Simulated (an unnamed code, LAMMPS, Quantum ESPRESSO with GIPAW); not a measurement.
# NMR parameters of a model of phosphate glass, P6Ca3O18, part 3 of 3

LAMMPS, the unnamed code and Quantum ESPRESSO with GIPAW; PBEsol.

So far. Step 3 (Field gradients): The largest coupling is 8.9 MHz, on O21 (bridging P-O-P).

### 5. Shieldings

Level of this step: DFT, PBEsol, plane-wave PAW (pslibrary 1.0.0 recipes), scalar-relativistic, GIPAW shieldings (Quantum ESPRESSO with GIPAW).

Linear response to a magnetic field of long wavelength gives the induced current, and from it the shielding tensor of every atom at once.

nmr.in reads:

```
&inputgipaw
  job = 'nmr'
  prefix = 'x'
  tmp_dir = './tmp/'
  restart_mode = 'from_scratch'
  verbosity = 'low'
  q_gipaw = 0.01
  spline_ps = .true.
  conv_threshold = 1.0d-12
  use_nmr_macroscopic_shape = .false.
  pawproj(1) = .true.
  pawproj(2) = .true.
  pawproj(3) = .true.
/
```

Run with:

```console
mpirun -np 4 gipaw.x -in nmr.in > nmr.out
```

Output:

```text
[banner, memory and clock lines left out]
[a note of our patched build left out]

     Parallelizing q-star over 1 images

     IMPORTANT: XC functional enforced from input :
     Exchange-correlation= PBESOL
                           (   1   4  10   8   0   0   0)
     Any further DFT definition will be discarded
     Please, verify this is what you really want

     Check: negative core charge=   -0.000004
[...]
projs nearly linearly dependent: l=0  n1,n2= 1, 2  s=  0.99168239
[...]
alpha_pv=     75.1287 eV

     spline_ps is .false., expect some extrapolation errors

     q-space interpolation up to    60.00 Rydberg

     GIPAW job: nmr
     NMR macroscopic correction: no
[...]
Computing the magnetic susceptibility     isolve=0    ethr=  0.1000E-11
     Starting from scratch
     k-point #    1 of     4      pool #  1
[...]
End of magnetic susceptibility calculation

     f-sum rule (1st term):
          -162.0897          0.0068         -0.0091
             0.0058       -162.0928          0.0143
            -0.0071          0.0115       -162.1063

     f-sum rule (2nd term):
            -4.2393          0.0034          0.0042
             0.0036         -4.2290         -0.0076
             0.0048         -0.0075         -4.2290

     f-sum rule (should be  -166.4122):
          -166.3290          0.0103         -0.0048
             0.0094       -166.3218          0.0066
            -0.0023          0.0040       -166.3353

[... susceptibilities left out ...]
     Contributions to the NMR chemical shifts: -------------------------------

     Macroscopic shape contribution in ppm:                    0.00
             0.0000          0.0000          0.0000
             0.0000          0.0000          0.0000
             0.0000          0.0000          0.0000

     Core contribution in ppm:

     Atom  1  P   pos: (  0.591600  0.451403  0.639665)  core sigma:         907.87
     Atom  2  P   pos: (  0.659007  0.898464  0.147016)  core sigma:         907.87
     Atom  3  P   pos: (  0.998473  0.406968  0.671150)  core sigma:         907.87
     Atom  4  P   pos: (  0.047833  0.340535  0.093870)  core sigma:         907.87
     Atom  5  P   pos: (  0.702585  0.854013  0.562321)  core sigma:         907.87
     Atom  6  P   pos: (  0.108021  0.761016  0.614024)  core sigma:         907.87
     Atom  7  Ca  pos: (  0.306143  0.145992  0.391214)  core sigma:        1264.01
     Atom  8  Ca  pos: (  0.550166  0.439079  0.110744)  core sigma:        1264.01
     Atom  9  Ca  pos: (  0.161381  0.803266  0.083448)  core sigma:        1264.01
     Atom 10  O   pos: (  0.044689  0.546193  0.568022)  core sigma:         270.50
     Atom 11  O   pos: (  0.486573  0.425858  0.458851)  core sigma:         270.50
     Atom 12  O   pos: (  0.116724  0.138908  0.109594)  core sigma:         270.50
     Atom 13  O   pos: (  0.905684  0.905992  0.633182)  core sigma:         270.50
     Atom 14  O   pos: (  0.569486  1.004920  0.609071)  core sigma:         270.50
[...]
Atom 27  O   pos: (  0.542724  0.107800  0.169752)  core sigma:         270.50

     Bare contribution in ppm:

     Atom  1  P   pos: (  0.591600  0.451403  0.639665)  bare sigma:         -38.36
[...]
Atom  2  P   pos: (  0.659007  0.898464  0.147016)  bare sigma:         -39.39
[...]
Atom  3  P   pos: (  0.998473  0.406968  0.671150)  bare sigma:         -38.75
[...]
Atom  4  P   pos: (  0.047833  0.340535  0.093870)  bare sigma:         -39.64
[...]
Atom  5  P   pos: (  0.702585  0.854013  0.562321)  bare sigma:         -39.33
[...]
Atom  6  P   pos: (  0.108021  0.761016  0.614024)  bare sigma:         -38.69
[...]
Atom  7  Ca  pos: (  0.306143  0.145992  0.391214)  bare sigma:          97.58
[...]
Atom  3  P   pos: (  0.998473  0.406968  0.671150)  Total sigma:         330.44
[...]
P       3    anisotropy:    193.43    eta:    0.0298
[...]
Atom  4  P   pos: (  0.047833  0.340535  0.093870)  Total sigma:         292.99
[...]
P       4    anisotropy:   -169.65    eta:    0.5919
[...]
Atom  5  P   pos: (  0.702585  0.854013  0.562321)  Total sigma:         324.41
[...]
P       5    anisotropy:    199.16    eta:    0.0601
[...]
Atom  6  P   pos: (  0.108021  0.761016  0.614024)  Total sigma:         309.52
[...]
P       6    anisotropy:    269.90    eta:    0.3307
[...]
Atom  7  Ca  pos: (  0.306143  0.145992  0.391214)  Total sigma:        1059.73
[...]
Ca      7    anisotropy:     58.99    eta:    0.9988
[...]
Atom  8  Ca  pos: (  0.550166  0.439079  0.110744)  Total sigma:        1097.35
[...]
Ca      8    anisotropy:     31.39    eta:    0.4970
[...]
Atom  9  Ca  pos: (  0.161381  0.803266  0.083448)  Total sigma:        1111.62
[...]
Ca      9    anisotropy:     45.75    eta:    0.5110
[...]
Atom 10  O   pos: (  0.044689  0.546193  0.568022)  Total sigma:         124.82
[...]
O      10    anisotropy:     91.85    eta:    0.1645
[...]
Atom 11  O   pos: (  0.486573  0.425858  0.458851)  Total sigma:         136.80
[...]
O      11    anisotropy:     80.12    eta:    0.1120
[...]
Atom 12  O   pos: (  0.116724  0.138908  0.109594)  Total sigma:         106.18
[...]
O      12    anisotropy:     90.96    eta:    0.5732
[...]
Atom 13  O   pos: (  0.905684  0.905992  0.633182)  Total sigma:         122.85
[...]
O      13    anisotropy:     92.27    eta:    0.0849
[...]
Atom 14  O   pos: (  0.569486  1.004920  0.609071)  Total sigma:         129.37
[...]
O      14    anisotropy:     69.75    eta:    0.5583
[...]
Atom 15  O   pos: (  0.511097  0.393394  0.822366)  Total sigma:         122.37
[...]
O      15    anisotropy:    109.10    eta:    0.1627
[...]
Atom 16  O   pos: (  0.191362  0.834151  0.434641)  Total sigma:         130.05
[...]
O      16    anisotropy:     78.89    eta:    0.5160
[...]
Atom 17  O   pos: (  0.500113  0.766230  0.089577)  Total sigma:         102.11
[...]
O      17    anisotropy:     70.53    eta:    0.4749
[...]
Atom 18  O   pos: (  0.210412  0.770864  0.794465)  Total sigma:         124.93
[...]
O      18    anisotropy:     95.91    eta:    0.2307
[...]
Atom 19  O   pos: (  0.838058  0.886774  0.037162)  Total sigma:         126.23
[...]
O      19    anisotropy:    122.27    eta:    0.3232
[...]
Atom 20  O   pos: (  0.208702  0.473948  0.145109)  Total sigma:         108.79
[...]
O      20    anisotropy:     65.15    eta:    0.5463
[...]
Atom 21  O   pos: (  0.656180  0.666925  0.670646)  Total sigma:         129.20
[...]
O      21    anisotropy:    100.25    eta:    0.1264
[...]
Atom 22  O   pos: (  0.861271  0.427673  0.168546)  Total sigma:         109.75
[...]
O      22    anisotropy:    123.48    eta:    0.3723
[...]
Atom 23  O   pos: (  0.723083  0.796381  0.353920)  Total sigma:         110.31
[...]
O      23    anisotropy:     90.33    eta:    0.1220
[...]
Atom 24  O   pos: (  0.988774  0.469470  0.877829)  Total sigma:         131.62
[...]
O      24    anisotropy:    106.65    eta:    0.0628
[...]
Atom 25  O   pos: (  0.128400  0.207790  0.640860)  Total sigma:         130.98
[...]
O      25    anisotropy:     89.99    eta:    0.1181
[...]
Atom 26  O   pos: (  0.794244  0.351859  0.607662)  Total sigma:         123.20
[...]
O      26    anisotropy:     95.59    eta:    0.0695
[...]
Atom 27  O   pos: (  0.542724  0.107800  0.169752)  Total sigma:         110.34
[...]
O      27    anisotropy:     84.97    eta:    0.7313
[...]
```

Hardware: 4 MPI ranks of Arm Neoverse V1, shared host.

This build of gipaw.x prints that it isn't audited and that its numbers are no references by themselves.

The f-sum rule, a check on cutoff and mesh, is missed by at most 0.090 electrons on its diagonal, or 0.003 an atom.

### 6. Sites, surroundings and shifts

A spectrum shows classes of sites and no single atoms, so each atom is labelled by its neighbours.

The shieldings hold no macroscopic shape term. Neighbours count within bond cut-offs, each next neighbour once, also across a shared edge; Qn counts bridges to any network cation, and angles are those at anions between two network cations; modifiers count anions within a fixed reach (Li 2.6, Na and Ca 3.0, Sr 3.2, Ba 3.4, K 3.45 Å to O), and bonds to H stay out of an anion's mean; (×n) marks like atoms. Qn is a tetrahedron with n bridging anions; a number in brackets is a coordination number. C_Q is for 17O and 43Ca.

| atom | surroundings | further | mean bond (Å) | bridge angle (°) | σ_iso (ppm) | span (ppm) | C_Q (MHz) | η_Q |
| --- | --- | --- | --- | --- | --- | --- | --- | --- |
| P1 | Q2 | next 2 P | 1.557 | 137 | 312.8 | 305.0 | - | - |
| P2 | Q1 | next 1 P | 1.566 | 134 | 289.5 | 216.8 | - | - |
| P3 | Q3 | next 3 P | 1.543 | 139 | 330.4 | 195.3 | - | - |
| P4 | Q1 | next 1 P | 1.557 | 147 | 293.0 | 203.1 | - | - |
| P5 | Q3 | next 3 P | 1.543 | 136 | 324.4 | 203.1 | - | - |
| P6 | Q2 | next 2 P | 1.559 | 134 | 309.5 | 299.7 | - | - |
| Ca7 | Ca[6] | - | 2.340 | - | 1060 | 79 | -3.42 | 0.48 |
| Ca8 | Ca[6] | - | 2.382 | - | 1097 | 37 | 2.05 | 0.83 |
| Ca9 | Ca[6] | - | 2.387 | - | 1112 | 54 | 2.66 | 0.35 |
| O10 | bridging P-O-P | - | 1.608 | 136 | 124.8 | 96.9 | -8.73 | 0.26 |
| O11 | non-bridging P-O | near 2 Ca | 1.501 | - | 136.8 | 83.1 | -5.62 | 0.17 |
| O12 | non-bridging P-O | near 2 Ca | 1.523 | - | 106.2 | 108.3 | -5.53 | 0.52 |
| O13 | bridging P-O-P | - | 1.600 | 131 | 122.8 | 94.9 | -8.41 | 0.43 |
| O14 | non-bridging P-O | near 1 Ca | 1.472 | - | 129.4 | 82.7 | -4.94 | 0.16 |
| O15 | non-bridging P-O | near 1 Ca | 1.482 | - | 122.4 | 115.0 | -5.27 | 0.09 |
| O16 | non-bridging P-O | near 2 Ca | 1.503 | - | 130.0 | 92.5 | -5.63 | 0.16 |
| O17 | non-bridging P-O | near 2 Ca | 1.529 | - | 102.1 | 81.7 | -5.42 | 0.19 |
| O18 | non-bridging P-O | near 1 Ca | 1.480 | - | 124.9 | 103.3 | -5.15 | 0.09 |
| O19 | non-bridging P-O | near 1 Ca | 1.500 | - | 126.2 | 135.4 | -5.49 | 0.16 |
| O20 | non-bridging P-O | near 2 Ca | 1.534 | - | 108.8 | 77.0 | -5.11 | 0.30 |
| O21 | bridging P-O-P | - | 1.597 | 143 | 129.2 | 104.5 | -8.89 | 0.22 |
| O22 | non-bridging P-O | near 1 Ca | 1.499 | - | 109.7 | 138.8 | -5.27 | 0.16 |
| O23 | bridging P-O-P | - | 1.627 | 134 | 110.3 | 94.0 | -7.89 | 0.38 |
| O24 | bridging P-O-P | - | 1.607 | 147 | 131.6 | 108.9 | -8.80 | 0.24 |
| O25 | non-bridging P-O | near 1 Ca | 1.472 | - | 131.0 | 93.5 | -4.92 | 0.19 |
| O26 | bridging P-O-P | - | 1.600 | 132 | 123.2 | 97.8 | -8.48 | 0.40 |
| O27 | non-bridging P-O | near 2 Ca | 1.528 | - | 110.3 | 105.7 | -5.84 | 0.24 |

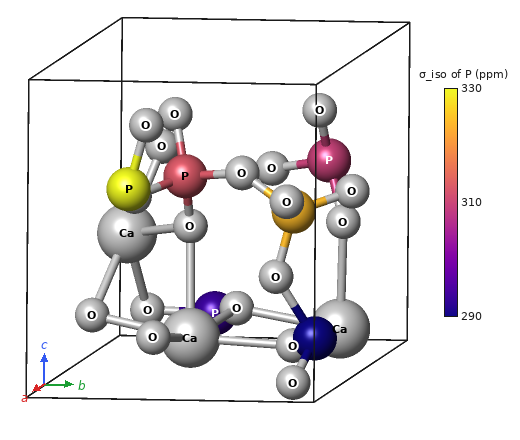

The P atoms coloured by σ_iso.

Gathered by surroundings (P_Q = |C_Q| (1 + η²/3)^½):

```csv
nucleus,surroundings,atoms,scale,mean (ppm),range (ppm),mean P_Q (MHz)
31P,Q1,2,σ_iso,291.3,289.5 to 293.0,-
31P,Q2,2,σ_iso,311.2,309.5 to 312.8,-
31P,Q3,2,σ_iso,327.4,324.4 to 330.4,-
17O,non-bridging P-O,12,σ_iso,119.8,102.1 to 136.8,5.40
17O,bridging P-O-P,6,σ_iso,123.7,110.3 to 131.6,8.69
43Ca,Ca[6],3,σ_iso,1090,1060 to 1112,2.85
```

### 7. Summary of results

```
non-bridging anions per network cation : 2.00
31P in Q1                              : 2 atoms, mean σ_iso 291.3 ppm
31P in Q2                              : 2 atoms, mean σ_iso 311.2 ppm
31P in Q3                              : 2 atoms, mean σ_iso 327.4 ppm
17O, non-bridging P-O                  : 12 atoms, mean σ_iso 119.8 ppm, mean P_Q 5.40 MHz
17O, bridging P-O-P                    : 6 atoms, mean σ_iso 123.7 ppm, mean P_Q 8.69 MHz
43Ca, Ca with 6 neighbours             : 3 atoms, mean σ_iso 1090 ppm, mean P_Q 2.85 MHz
```

What this shows: The 27 atoms fall into 6 classes of surroundings; 31P covers σ_iso 289.5 to 330.4 ppm over Q1, Q2 and Q3. The mean 31P shift (read from the shieldings) falls with the number of bridging anions, by 16 to 20 ppm per bridge from Q1 to Q3, the order on which Qn assignments rest, though with so few atoms angles weigh in as well. Non-bridging oxygens have smaller couplings than bridging ones (mean P_Q 5.4 against 8.7 MHz), as their bonds to the modifiers are more ionic. The cell shrank by 2.6 % in volume. A cell this small, quenched at 20 K/ps, samples local units but gives no reliable shares of them. Strain and the lack of motion tend to raise the couplings of tetrahedral and modifier sites above measured ones. In tests on four oxide crystals this set-up gave field gradients 4 to 9 % above those of a second PAW code at oxygen, and 6 % below at Al in corundum. Semilocal functionals place the empty d states of Ca too low, which deshields neighbouring O and F too much. The k mesh (2×2×2, shifted) is coarse and was not converged for this cell.

[Banner, clock, file and message-heading lines were taken out of the pw.x and gipaw.x logs.]

[Logs are printed without paths, hosts, clocks, repeated set-up lines and the standing remarks that a program may print on its own settings, such as how far it seeks lower states.]

[Hosts, paths, dates, database ids (printed as entryN), source tags and the programs' standing remarks are cut or masked in the printed files.]

[Where a shifted k mesh is named, it is that of the shielding runs; field gradients and relaxations by the unnamed code can have run on the unshifted mesh.]

[This study's Quantum ESPRESSO runs used a patched development version (8.0dev).]
